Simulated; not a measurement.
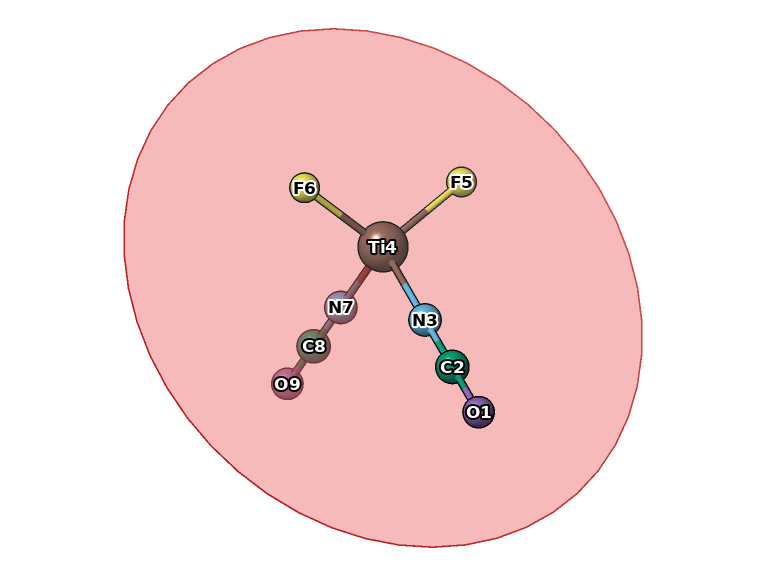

A disc through the centre of mass is drawn in. Atoms fade into the background with distance from the viewer. The species is neutral and a spin singlet. Computed geometry: PBE0-D4/def2-TZVP optimisation.

Is the plane of the disc a mirror plane of the structure?

No. The point group is C2v, with 1 C2 axis and 2 mirror planes, and this plane isn't one of its mirror planes.

The PBE0-D4/def2-TZVP relaxation behind this needed 29 s of wall time on one NVIDIA H100 GPU, with 2 threads of AMD EPYC 7R13. Shared host and GPU; development build.
